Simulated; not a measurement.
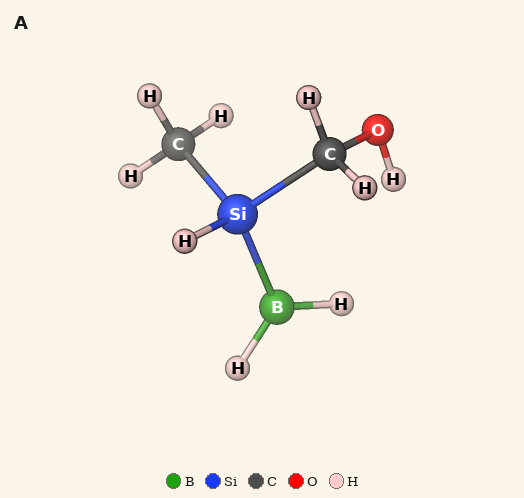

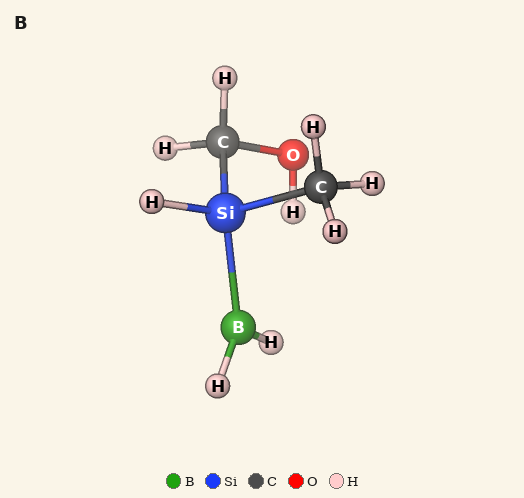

Distant atoms are faded towards the background colour. The computed structure is the end point of a PBE-D4/def2-SVP optimisation. No frequency run is at hand to confirm it as a minimum.

**How are A and B related: the same structure turned, mirror images, conformers, diastereomers or constitutional isomers?**

They are enantiomers, mirror images that no rotation superimposes: A is B[Si@H](C)CO (R), B is B[Si@@H](C)CO (S). Their energies are equal.

Timing: the run behind this (14 atoms in its input) took 19 s of wall time on 4 threads of AMD EPYC 9B14. The host was shared, and the program was a development build.
